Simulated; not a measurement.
# Ge: candidate structures, part 3 of 4

Aim: relax 2 candidate structures of Ge by the same steps and rank them by energy.

DFT r2SCAN, scalar-relativistic, plane waves, PAW.

## 7. A loose first relaxation (candidate B)

input.yaml

```yaml
crystal:
  lattice:
    - [5.3130853233, 0.0, 0.0]
    - [-2.6565426616, 4.6012668624, 0.0]
    - [0.0, 0.0, 3.2571523069]
  atoms:
    - { symbol: Ge, position: [0.0, 0.0, 0.0] }
    - { symbol: Ge, position: [0.3333333333, 0.6666666667, 0.5] }
    - { symbol: Ge, position: [0.6666666667, 0.3333333333, 0.5] }
basis:
  ecutwfc: 500
kpoints:
  mp_grid: { grid: [6, 6, 6] }
hamiltonian:
  xc: r2scan
scf:
  occupations: { method: gaussian, width: 0.1 }
  lower_state_search: "off"
output:
  forces: true
  stress: true
  eigenvalues: true
relax:
  adjacent_minimum: "off"
  f_tol: 0.04
  max_steps: 70
  cell: { stress_tol: 0.4 }
```

The log of the run:

```text
Warning: RAYON_NUM_THREADS=1 ignored (pool sized by the plan → 1); use --threads N
[... 9 set-up lines as earlier in the session ...]
Crystal: 3 atoms, lattice volume = 79.627 Å³
Basis set: ecut = 500 eV, 2027 PW (Γ), exchange–correlation on 160×160×96 points (64 copies of the dense FFT grid, shifted against one another)
Bands: 26, of which v1, the nominal top of the filled ones, is band 21 counted from 1 (20 counted from 0)
[... 1 set-up line as earlier in the session ...]
Space group: P6/mmm (ITA 191), of the structure as read, at distance tolerance 4.3e-5 Å
k-points: 28 of 216
[... 7 set-up lines as earlier in the session ...]
SCF iter   1: F=-12905.933120 eV  HF=-12905.947024 eV  |F-HF|=1.39e-2  |Δ(HF+E_count)|=         —  Δρ=5.98e-3  dr2=1.29e-2  dr2_τ=6.30e-4  ethr=1.77e-3  ⟨swp⟩=5.8  Hψ=2791  notcnv=0
preconditioner: auto → Resta (q_TF=auto, 2.452 Å⁻¹)  ε∞=2.5  [insulator: Δε(μ)=0.172 eV  Ē_g=22.293 eV  σ=0.100 eV  W_gap=0.72  n_scr=26 (ndim 8)  ℏωp=27.0 eV  f_vac=0.000  D(μ)=1.31/eV (n_scr^D=6)  ε∞_Penn≈2.5]
SCF iter   2: F=-12905.946226 eV  HF=-12905.945269 eV  |F-HF|=9.58e-4  |Δ(HF+E_count)|=   1.76e-3  Δρ=1.93e-3  dr2=1.97e-3  dr2_τ=3.04e-5  ethr=3.06e-5  ⟨swp⟩=2.0  Hψ=1678  notcnv=0  defer=2
SCF iter   3: F=-12905.946525 eV  HF=-12905.946148 eV  |F-HF|=3.77e-4  |Δ(HF+E_count)|=   8.80e-4  Δρ=1.18e-3  dr2=7.20e-4  dr2_τ=1.10e-5  ethr=4.69e-6  ⟨swp⟩=2.3  Hψ=958  notcnv=0  defer=2
SCF iter   4: F=-12905.946635 eV  HF=-12905.946639 eV  |F-HF|=4.20e-6  |Δ(HF+E_count)|=   4.91e-4  Δρ=1.13e-4  dr2=1.74e-5  dr2_τ=1.21e-7  ethr=1.72e-6  ⟨swp⟩=2.0  Hψ=994  notcnv=0  defer=2
SCF iter   5: F=-12905.946643 eV  HF=-12905.946643 eV  |F-HF|=1.56e-8  |Δ(HF+E_count)|=   3.56e-6  Δρ=6.66e-5  dr2=5.01e-6  dr2_τ=1.87e-8  ethr=4.14e-8  ⟨swp⟩=2.0  Hψ=1299  notcnv=0  defer=2
SCF iter   6: F=-12905.946645 eV  HF=-12905.946645 eV  |F-HF|=3.17e-7  |Δ(HF+E_count)|=   1.77e-6  Δρ=2.94e-5  dr2=1.13e-6  dr2_τ=4.19e-9  ethr=1.19e-8  ⟨swp⟩=2.0  Hψ=1302  notcnv=0  defer=2
SCF iter   7: F=-12905.946645 eV  HF=-12905.946645 eV  |F-HF|=4.67e-8  |Δ(HF+E_count)|=   6.92e-7  Δρ=8.86e-6  dr2=7.00e-8  dr2_τ=6.89e-10  ethr=2.38e-10  ⟨swp⟩=5.2  Hψ=2758  notcnv=0
SCF 1 converged in 7 iterations: F = -12905.946645 eV  dr2 = 7.00e-8
relax step   1: F+E_penalty+E_count = -12905.94664546 eV  Δ(F+E_penalty+E_count) = +0.000e0 eV  max|allowed force component| = 1.758e-16 eV/Å  Δτ_max = 0.0000 Å  P = -11.599 GPa  Ω = 79.627 Å³  (7 SCF iters, dr2 threshold 1.00e-7 eV, accepted)
Crystal: 3 atoms, lattice volume = 70.149 Å³
Basis set: ecut = 500 eV, 1811 PW (Γ), exchange–correlation on 160×160×96 points (64 copies of the dense FFT grid, shifted against one another)
[... 2 set-up lines as earlier in the session ...]
iter 1 solved again at ethr=1.71e-6 eV; its pass at ethr=3.10e-3 eV (dr2=7.17e-4 eV) is discarded
SCF iter   1: F=-12906.588321 eV  HF=-12906.465550 eV  |F-HF|=1.23e-1  |Δ(HF+E_count)|=         —  Δρ=1.16e-3  dr2=6.78e-4  dr2_τ=3.40e-2  ethr=1.71e-6  ⟨swp⟩=2.0  Hψ=4429  notcnv=0
preconditioner: auto → Resta (q_TF=auto, 2.505 Å⁻¹)  ε∞=2.6  [insulator: Δε(μ)=0.240 eV  Ē_g=22.586 eV  σ=0.100 eV  W_gap=0.59  n_scr=26 (ndim 8)  ℏωp=28.7 eV  f_vac=0.000  D(μ)=0.90/eV (n_scr^D=6)  ε∞_Penn≈2.6]
SCF iter   2: F=-12906.597240 eV  HF=-12906.596722 eV  |F-HF|=5.18e-4  |Δ(HF+E_count)|=   1.31e-1  Δρ=1.24e-3  dr2=1.07e-3  dr2_τ=8.15e-6  ethr=1.61e-6  ⟨swp⟩=3.0  Hψ=1739  notcnv=0
SCF iter   3: F=-12906.597641 eV  HF=-12906.597483 eV  |F-HF|=1.59e-4  |Δ(HF+E_count)|=   7.61e-4  Δρ=6.45e-4  dr2=1.80e-4  dr2_τ=3.57e-6  ethr=1.61e-6  ⟨swp⟩=2.0  Hψ=1433  notcnv=0
SCF iter   4: F=-12906.597682 eV  HF=-12906.597686 eV  |F-HF|=4.34e-6  |Δ(HF+E_count)|=   2.04e-4  Δρ=1.84e-4  dr2=2.33e-5  dr2_τ=2.06e-7  ethr=4.29e-7  ⟨swp⟩=2.0  Hψ=1321  notcnv=0
SCF iter   5: F=-12906.597695 eV  HF=-12906.597692 eV  |F-HF|=2.95e-6  |Δ(HF+E_count)|=   6.11e-6  Δρ=8.70e-5  dr2=4.78e-6  dr2_τ=6.75e-8  ethr=5.55e-8  ⟨swp⟩=2.0  Hψ=1321  notcnv=0
SCF iter   6: F=-12906.597697 eV  HF=-12906.597695 eV  |F-HF|=2.05e-6  |Δ(HF+E_count)|=   2.85e-6  Δρ=5.50e-5  dr2=2.62e-6  dr2_τ=1.86e-8  ethr=1.14e-8  ⟨swp⟩=2.0  Hψ=1314  notcnv=0
SCF iter   7: F=-12906.597699 eV  HF=-12906.597698 eV  |F-HF|=1.97e-7  |Δ(HF+E_count)|=   3.31e-6  Δρ=1.25e-5  dr2=8.12e-8  dr2_τ=9.13e-10  ethr=7.14e-10  ⟨swp⟩=3.5  Hψ=2998  notcnv=0
SCF 2 converged in 7 iterations: F = -12906.597699 eV  dr2 = 8.12e-8
relax step   2: F+E_penalty+E_count = -12906.59769859 eV  Δ(F+E_penalty+E_count) = -6.511e-1 eV  max|allowed force component| = 1.203e-16 eV/Å  Δτ_max = 0.0000 Å  P = -9.600 GPa  Ω = 70.149 Å³  energy of the carried Pulay correction = +2.591e-3 eV  (7 SCF iters, dr2 threshold 3.00e-7 eV, accepted)
Crystal: 3 atoms, lattice volume = 62.703 Å³
Basis set: ecut = 500 eV, 1601 PW (Γ), exchange–correlation on 160×160×96 points (64 copies of the dense FFT grid, shifted against one another)
iter 1 solved again at ethr=3.15e-6 eV; its pass at ethr=3.10e-3 eV (dr2=1.32e-3 eV) is discarded
SCF iter   1: F=-12906.988248 eV  HF=-12906.882684 eV  |F-HF|=1.06e-1  |Δ(HF+E_count)|=         —  Δρ=1.65e-3  dr2=1.38e-3  dr2_τ=2.94e-2  ethr=3.15e-6  ⟨swp⟩=2.2  Hψ=4375  notcnv=0
preconditioner: auto → none  [insulator: Δε(μ)=0.206 eV  Ē_g=23.002 eV  σ=0.100 eV  W_gap=0.53  n_scr=14 (ndim 8)  ℏωp=30.4 eV  f_vac=0.000  D(μ)=0.76/eV (n_scr^D=6)  ε∞_Penn≈2.7]
SCF iter   2: F=-12906.994896 eV  HF=-12906.994282 eV  |F-HF|=6.14e-4  |Δ(HF+E_count)|=   1.12e-1  Δρ=1.37e-3  dr2=9.15e-4  dr2_τ=6.74e-6  ethr=3.15e-6  ⟨swp⟩=2.9  Hψ=1648  notcnv=0
SCF iter   3: F=-12906.995103 eV  HF=-12906.995069 eV  |F-HF|=3.36e-5  |Δ(HF+E_count)|=   7.87e-4  Δρ=5.63e-4  dr2=1.28e-4  dr2_τ=2.07e-6  ethr=2.18e-6  ⟨swp⟩=2.0  Hψ=1419  notcnv=0
SCF iter   4: F=-12906.995094 eV  HF=-12906.995191 eV  |F-HF|=9.68e-5  |Δ(HF+E_count)|=   1.22e-4  Δρ=2.19e-4  dr2=1.07e-4  dr2_τ=3.69e-7  ethr=3.04e-7  ⟨swp⟩=2.0  Hψ=1324  notcnv=0
SCF iter   5: F=-12906.995156 eV  HF=-12906.995162 eV  |F-HF|=6.08e-6  |Δ(HF+E_count)|=   2.87e-5  Δρ=7.39e-5  dr2=8.25e-6  dr2_τ=6.40e-8  ethr=2.54e-7  ⟨swp⟩=2.0  Hψ=1322  notcnv=0
SCF iter   6: F=-12906.995161 eV  HF=-12906.995161 eV  |F-HF|=1.17e-7  |Δ(HF+E_count)|=   1.17e-6  Δρ=1.34e-5  dr2=2.13e-7  dr2_τ=1.59e-9  ethr=7.14e-10  ⟨swp⟩=3.9  Hψ=3300  notcnv=0
SCF 3 converged in 6 iterations: F = -12906.995161 eV  dr2 = 2.13e-7
relax step   3: F+E_penalty+E_count = -12906.99516107 eV  Δ(F+E_penalty+E_count) = -3.975e-1 eV  max|allowed force component| = 1.696e-17 eV/Å  Δτ_max = 0.0000 Å  P = -5.925 GPa  Ω = 62.703 Å³  energy of the carried Pulay correction = +4.870e-3 eV  (6 SCF iters, dr2 threshold 3.00e-7 eV, accepted)
Crystal: 3 atoms, lattice volume = 55.113 Å³
Basis set: ecut = 500 eV, 1409 PW (Γ), exchange–correlation on 160×160×96 points (64 copies of the dense FFT grid, shifted against one another)
iter 1 solved again at ethr=4.62e-6 eV; its pass at ethr=3.10e-3 eV (dr2=1.94e-3 eV) is discarded
SCF iter   1: F=-12907.125805 eV  HF=-12907.007721 eV  |F-HF|=1.18e-1  |Δ(HF+E_count)|=         —  Δρ=2.11e-3  dr2=1.97e-3  dr2_τ=4.17e-2  ethr=4.62e-6  ⟨swp⟩=2.2  Hψ=4447  notcnv=0
preconditioner: auto → none  [metal: Δε(μ)=0.029 eV  Ē_g=23.536 eV  σ=0.100 eV  W_gap=0.16  n_scr=8 (ndim 8)  ℏωp=32.4 eV  f_vac=0.000  D(μ)=0.82/eV (n_scr^D=6)]
SCF iter   2: F=-12907.133343 eV  HF=-12907.132410 eV  |F-HF|=9.33e-4  |Δ(HF+E_count)|=   1.25e-1  Δρ=1.81e-3  dr2=1.06e-3  dr2_τ=1.11e-5  ethr=4.62e-6  ⟨swp⟩=2.6  Hψ=1598  notcnv=0
SCF iter   3: F=-12907.133617 eV  HF=-12907.133520 eV  |F-HF|=9.68e-5  |Δ(HF+E_count)|=   1.11e-3  Δρ=7.68e-4  dr2=1.42e-4  dr2_τ=2.78e-6  ethr=2.51e-6  ⟨swp⟩=2.0  Hψ=1295  notcnv=0
SCF iter   4: F=-12907.133668 eV  HF=-12907.133681 eV  |F-HF|=1.32e-5  |Δ(HF+E_count)|=   1.61e-4  Δρ=1.60e-4  dr2=1.02e-5  dr2_τ=3.45e-7  ethr=3.38e-7  ⟨swp⟩=2.0  Hψ=1323  notcnv=0
SCF iter   5: F=-12907.133676 eV  HF=-12907.133677 eV  |F-HF|=1.42e-6  |Δ(HF+E_count)|=   4.20e-6  Δρ=4.93e-5  dr2=2.27e-6  dr2_τ=1.47e-8  ethr=2.42e-8  ⟨swp⟩=2.0  Hψ=1323  notcnv=0
SCF iter   6: F=-12907.133677 eV  HF=-12907.133677 eV  |F-HF|=3.03e-8  |Δ(HF+E_count)|=   5.48e-7  Δρ=2.32e-5  dr2=3.55e-7  dr2_τ=3.19e-9  ethr=5.42e-9  ⟨swp⟩=2.0  Hψ=1324  notcnv=0
SCF iter   7: F=-12907.133677 eV  HF=-12907.133677 eV  |F-HF|=2.50e-8  |Δ(HF+E_count)|=   1.58e-7  Δρ=1.20e-5  dr2=8.36e-8  dr2_τ=4.74e-10  ethr=7.14e-10  ⟨swp⟩=5.1  Hψ=2764  notcnv=0
SCF 4 converged in 7 iterations: F = -12907.133677 eV  dr2 = 8.36e-8
relax step   4: F+E_penalty+E_count = -12907.13367672 eV  Δ(F+E_penalty+E_count) = -1.385e-1 eV  max|allowed force component| = 2.776e-17 eV/Å  Δτ_max = 0.0000 Å  P = +1.673 GPa  Ω = 55.113 Å³  energy of the carried Pulay correction = +7.453e-3 eV  (7 SCF iters, dr2 threshold 3.00e-7 eV, accepted)
Crystal: 3 atoms, lattice volume = 56.335 Å³
Basis set: ecut = 500 eV, 1445 PW (Γ), exchange–correlation on 160×160×96 points (64 copies of the dense FFT grid, shifted against one another)
iter 1 solved again at ethr=3.68e-7 eV; its pass at ethr=3.10e-3 eV (dr2=1.55e-4 eV) is discarded
SCF iter   1: F=-12907.141808 eV  HF=-12907.133588 eV  |F-HF|=8.22e-3  |Δ(HF+E_count)|=         —  Δρ=5.63e-4  dr2=1.71e-4  dr2_τ=1.42e-3  ethr=3.68e-7  ⟨swp⟩=2.5  Hψ=4331  notcnv=0
preconditioner: auto → none  [insulator: Δε(μ)=0.253 eV  Ē_g=23.429 eV  σ=0.100 eV  W_gap=0.57  n_scr=8 (ndim 8)  ℏωp=32.1 eV  f_vac=0.000  D(μ)=0.84/eV (n_scr^D=6)  ε∞_Penn≈2.9]
SCF iter   2: F=-12907.142133 eV  HF=-12907.142126 eV  |F-HF|=7.13e-6  |Δ(HF+E_count)|=   8.54e-3  Δρ=2.89e-4  dr2=4.96e-5  dr2_τ=2.52e-7  ethr=3.68e-7  ⟨swp⟩=2.0  Hψ=1325  notcnv=0
SCF iter   3: F=-12907.142147 eV  HF=-12907.142143 eV  |F-HF|=4.36e-6  |Δ(HF+E_count)|=   1.63e-5  Δρ=1.48e-4  dr2=9.74e-6  dr2_τ=1.59e-7  ethr=1.18e-7  ⟨swp⟩=2.2  Hψ=976  notcnv=0
SCF iter   4: F=-12907.142149 eV  HF=-12907.142149 eV  |F-HF|=3.96e-7  |Δ(HF+E_count)|=   6.24e-6  Δρ=6.98e-5  dr2=2.54e-6  dr2_τ=2.13e-8  ethr=2.32e-8  ⟨swp⟩=2.0  Hψ=1284  notcnv=0
SCF iter   5: F=-12907.142150 eV  HF=-12907.142150 eV  |F-HF|=7.18e-8  |Δ(HF+E_count)|=   1.26e-6  Δρ=2.25e-5  dr2=2.28e-7  dr2_τ=1.98e-9  ethr=7.14e-10  ⟨swp⟩=2.7  Hψ=2697  notcnv=0
SCF 5 converged in 5 iterations: F = -12907.142150 eV  dr2 = 2.28e-7
relax step   5: F+E_penalty+E_count = -12907.14215026 eV  Δ(F+E_penalty+E_count) = -8.474e-3 eV  max|allowed force component| = 2.390e-17 eV/Å  Δτ_max = 0.0000 Å  P = -0.042 GPa  Ω = 56.335 Å³  energy of the carried Pulay correction = +7.019e-3 eV  (5 SCF iters, dr2 threshold 3.00e-7 eV, accepted)
Crystal: 3 atoms, lattice volume = 56.289 Å³
iter 1 solved again at ethr=3.84e-8 eV; its pass at ethr=3.10e-3 eV (dr2=1.61e-5 eV) is discarded
SCF iter   1: F=-12907.142328 eV  HF=-12907.142304 eV  |F-HF|=2.33e-5  |Δ(HF+E_count)|=         —  Δρ=1.50e-4  dr2=1.51e-5  dr2_τ=1.22e-5  ethr=3.84e-8  ⟨swp⟩=2.0  Hψ=3617  notcnv=0
preconditioner: auto → none  [insulator: Δε(μ)=0.238 eV  Ē_g=23.439 eV  σ=0.100 eV  W_gap=0.55  n_scr=8 (ndim 8)  ℏωp=32.1 eV  f_vac=0.000  D(μ)=0.79/eV (n_scr^D=6)  ε∞_Penn≈2.9]
SCF iter   2: F=-12907.142331 eV  HF=-12907.142331 eV  |F-HF|=3.75e-7  |Δ(HF+E_count)|=   2.69e-5  Δρ=5.30e-5  dr2=1.71e-6  dr2_τ=5.37e-9  ethr=3.59e-8  ⟨swp⟩=2.0  Hψ=902  notcnv=0
SCF iter   3: F=-12907.142331 eV  HF=-12907.142331 eV  |F-HF|=3.20e-7  |Δ(HF+E_count)|=   9.76e-8  Δρ=1.73e-5  dr2=3.56e-7  dr2_τ=2.72e-9  ethr=7.14e-10  ⟨swp⟩=5.4  Hψ=3103  notcnv=0
SCF iter   4: F=-12907.142331 eV  HF=-12907.142331 eV  |F-HF|=7.31e-9  |Δ(HF+E_count)|=   1.06e-7  Δρ=5.17e-6  dr2=9.69e-9  dr2_τ=2.74e-10  ethr=7.14e-10  ⟨swp⟩=4.6  Hψ=2456  notcnv=0
SCF 6 converged in 4 iterations: F = -12907.142331 eV  dr2 = 9.69e-9
relax step   6: F+E_penalty+E_count = -12907.14233090 eV  Δ(F+E_penalty+E_count) = -1.806e-4 eV  max|allowed force component| = 1.850e-17 eV/Å  Δτ_max = 0.0000 Å  P = +0.015 GPa  Ω = 56.289 Å³  energy of the carried Pulay correction = +7.035e-3 eV  (4 SCF iters, dr2 threshold 3.00e-7 eV, accepted)
Basis set: ecut = 500 eV, 1445 PW (Γ), exchange–correlation on 144×144×96 points (64 copies of the dense FFT grid, shifted against one another)
[... 1 set-up line as earlier in the session ...]
iter 1 solved again at ethr=1.45e-8 eV; its pass at ethr=3.10e-3 eV (dr2=6.10e-6 eV) is discarded
SCF iter   1: F=-12907.139000 eV  HF=-12907.138975 eV  |F-HF|=2.49e-5  |Δ(HF+E_count)|=         —  Δρ=2.19e-4  dr2=5.42e-6  dr2_τ=2.09e-5  ethr=1.45e-8  ⟨swp⟩=3.0  Hψ=4684  notcnv=0
preconditioner: auto → none  [insulator: Δε(μ)=0.237 eV  Ē_g=23.438 eV  σ=0.100 eV  W_gap=0.55  n_scr=8 (ndim 8)  ℏωp=32.1 eV  f_vac=0.000  D(μ)=0.79/eV (n_scr^D=6)  ε∞_Penn≈2.9]
SCF iter   2: F=-12907.139006 eV  HF=-12907.139000 eV  |F-HF|=5.52e-6  |Δ(HF+E_count)|=   2.54e-5  Δρ=1.48e-4  dr2=3.67e-6  dr2_τ=3.52e-7  ethr=1.29e-8  ⟨swp⟩=2.0  Hψ=1434  notcnv=0
SCF iter   3: F=-12907.139004 eV  HF=-12907.139004 eV  |F-HF|=4.20e-8  |Δ(HF+E_count)|=   4.23e-6  Δρ=2.57e-5  dr2=9.32e-8  dr2_τ=2.72e-8  ethr=8.74e-9  ⟨swp⟩=3.0  Hψ=1338  notcnv=0
SCF iter   4: F=-12907.139005 eV  HF=-12907.139005 eV  |F-HF|=1.11e-8  |Δ(HF+E_count)|=   2.79e-7  Δρ=6.92e-6  dr2=1.30e-8  dr2_τ=4.30e-10  ethr=2.22e-10  ⟨swp⟩=2.0  Hψ=1322  notcnv=0
SCF iter   5: F=-12907.139005 eV  HF=-12907.139005 eV  |F-HF|=3.46e-10  |Δ(HF+E_count)|=   1.24e-8  Δρ=9.36e-7  dr2=7.67e-10  dr2_τ=1.72e-11  ethr=4.57e-12  ⟨swp⟩=4.1  Hψ=2209  notcnv=0
SCF 7 converged in 5 iterations: F = -12907.139005 eV  dr2 = 7.67e-10
relax step   7: F+E_penalty+E_count = -12907.13900468 eV  Δ(F+E_penalty+E_count) = +3.326e-3 eV  max|allowed force component| = 3.392e-17 eV/Å  Δτ_max = 0.0000 Å  P = -0.028 GPa  Ω = 56.289 Å³  stress off target by 3.29e-2 GPa  SCF on the basis re-selected at this cell (its energy is not comparable with the rows above)  (5 SCF iters)
basis re-selected at this cell: Δ(F+E_penalty+E_count) = +3.326e-3 eV, ΔP = -0.043 GPa vs the last step (what re-selecting the basis moved, of the pressure what is left beyond the Pulay correction that the steps carried, after the strain that the cell walked since its last selection, with what the two solves' SCF thresholds leave and, on support functions, any second-order correction that the steps lacked; it is no measure of the basis error at this ecutwfc). The dense FFT grid was sized anew with the basis: this SCF ran on 36×36×24 points, the steps before it on 40×40×24, so part of this shift can come from that change (see relax.cell in the input reference). This SCF's stress stands 3.29e-2 GPa from its target on what of the cell is left free (relax.cell.stress_tol is 4.00e-1 GPa) and its largest allowed force component is 3.39e-17 eV/Å (relax.f_tol is 4.00e-2 eV/Å): within both
SCF converged after 5 iterations
Free energy (F): -12907.139005 eV
Harris-Foulkes:  -12907.139005 eV  (|F-HF|=3.46e-10)
Internal energy: -12907.135064 eV  (E = F + TS)
E sigma→0 (E₀):  -12907.137035 eV
Entropy (-TS):   -0.003940 eV (-1.313 meV/atom)
Fermi energy:    11.302671 eV
--- Per-component energies (eV) ---
  E_band       = -364.565572
  E_kinetic    = 329.669086
  E_local      = -6386.812060  (includes V_loc(G=0)·N_el)
  E_nonlocal   = 1249.645471
  E_hartree    = 2795.510148
  E_xc         = -206.885048
  E_vxc        = -204.116017  (∫ρ·V_xc dr)
  E_paw        = -6091.247583  (= ΣΔE_a)
  E_vpaw       = -956.046590  (= ΣTr[D̂ρ^β])
  E_aug_tail   = 0.000050  (compensation charges beyond the density's cutoff)
  E_vtau       = 12.074476  (kinetic-family band-sum trace: ∫τ·v_τ [+ j·A + Jᵃ·Aᵃ] dr)
  E_ewald      = -4593.757831
  E_core_change = -3.257297  (= ΣΔE_core)
  E_smearing   = -0.003940  (= −TS)
  E_closure    = -0.000000  (closes the sum)
  Σ components = -12907.139005   (vs F -12907.139005, Δ=0.00e0)
--- Forces (eV/Å), atoms counted from 1 ---
  atom   1  Ge    -0.00000000    -0.00000000     0.00000000
  atom   2  Ge     0.00000000     0.00000000    -0.00000000
  atom   3  Ge    -0.00000000    -0.00000000     0.00000000
  max |Σ_I F_I| component: 9.25e-18 eV/Å
--- Stress (GPa, compression-positive) ---
       -0.032928      -0.000000      -0.000000
       -0.000000      -0.032928       0.000000
       -0.000000       0.000000      -0.018939
  P = ⅓ Tr σ = -0.0283 GPa (-0.283 kbar)
--- Band table (eV; the first three rows and the last of 28) ---
  k-point 0: bands = ["-14.6416", "-14.5665", "-14.5665", "-14.5146", "-14.5146", "-14.3314", "-14.2658", "-14.2310", "-14.2310", "-14.1817", "-14.1817", "-14.1803", "-14.1803", "-14.1433", "-14.1433", "-2.8378", "4.0394", "4.3706", "7.5943", "7.5943", "7.6456", "7.6456", "16.3648", "20.2812", "20.2812", "20.4536"]
  k-point 1: bands = ["-14.5968", "-14.5659", "-14.5659", "-14.5328", "-14.5328", "-14.2891", "-14.2295", "-14.2295", "-14.2192", "-14.1964", "-14.1964", "-14.1785", "-14.1785", "-14.1575", "-14.1575", "-2.2747", "4.5056", "4.9072", "8.1091", "8.1091", "8.2283", "8.2283", "11.9443", "18.0363", "18.2442", "19.6768"]
  k-point 2: bands = ["-14.5685", "-14.5685", "-14.5654", "-14.5654", "-14.5073", "-14.2310", "-14.2310", "-14.2233", "-14.2233", "-14.2049", "-14.1899", "-14.1899", "-14.1688", "-14.1688", "-14.1258", "-0.5948", "5.2062", "6.5253", "7.8487", "9.4938", "9.4938", "9.9393", "9.9393", "13.2702", "13.4390", "16.4730"]
  k-point 27: bands = ["-14.5824", "-14.5824", "-14.5585", "-14.5585", "-14.4664", "-14.2705", "-14.2568", "-14.2278", "-14.2278", "-14.2158", "-14.2158", "-14.1966", "-14.1237", "-14.0998", "-14.0998", "4.1670", "4.1670", "4.5804", "5.7528", "6.7238", "6.7238", "12.6530", "14.2765", "14.2765", "14.3953", "14.3953"]
--- Relaxed structure (6 steps of the walk, 6 accepted, 1 SCFs on fresh bases) ---
  F+E_penalty+E_count = -12907.13900468 eV   max|allowed force component| = 3.392e-17 eV/Å   (the final SCF, on the basis selected at the relaxed cell)
  cell:  # Å, volume = 56.2895 Å³
    - [4.8320315319995295, -2.6253806947103984e-11, 0.0]
    - [-2.4160157659770283, 4.18466205861216, 0.0]
    - [0.0, 0.0, 2.783794750721418]
  atoms:
    - { symbol: Ge, position: [-4.3224890911165246e-35, -1.395217159391311e-35, 0.0] }
    - { symbol: Ge, position: [0.3333333333333333, 0.6666666666666666, 0.5000000000000001] }
    - { symbol: Ge, position: [0.6666666666666666, 0.3333333333333333, 0.5000000000000001] }
```

It took 65 s on 1 thread of an Arm CPU, shared host; peak memory 0.53 GiB.

Relaxation path:

```csv
step,E - E(step 1) (eV/cell),largest force component (eV/Å),pressure (GPa),volume (Å³)
1,0.0000,0.0000,-11.60,79.63
2,-0.6511,0.0000,-9.60,70.15
3,-1.0485,0.0000,-5.92,62.70
4,-1.1870,0.0000,1.67,55.11
5,-1.1955,0.0000,-0.04,56.34
6,-1.1957,0.0000,0.01,56.29
7,-1.1924,0.0000,-0.03,56.29
```

Step 1 is the start. Step 7 repeats the geometry before it on a plane-wave basis chosen anew for that cell, so its energy need not be comparable with the rows above.

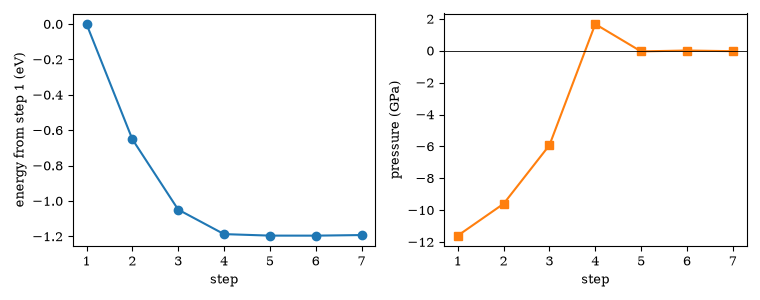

Energy and pressure along the relaxation.

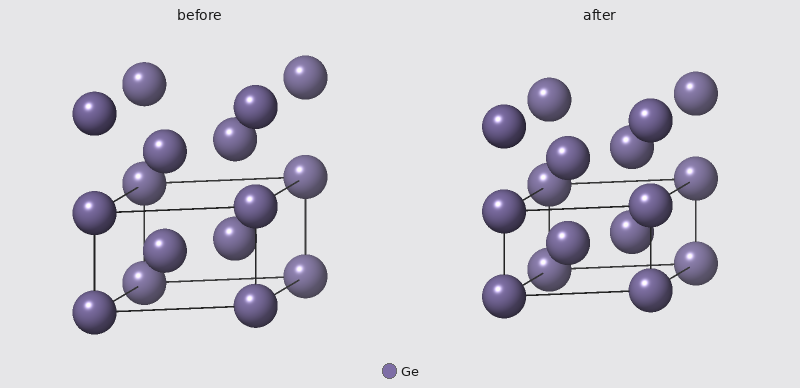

The structure before (left) and after (right) the relaxation, drawn at the same scale.

|  | before | after | change |
| --- | --- | --- | --- |
| a (Å) | 5.313 | 4.832 | -9.1 % |
| b (Å) | 5.313 | 4.832 | -9.1 % |
| c (Å) | 3.257 | 2.784 | -14.5 % |
| volume (Å³/atom) | 26.54 | 18.76 | -29.3 % |
| shortest distance (Å) | 3.068 | 2.784 | -9.2 % |
| space group (0.01 Å) | P6/mmm | P6/mmm | same |

Forces and stress were held to the start's 24 operations: a distortion of lower symmetry was not tested.

[end of part 3 of 4]
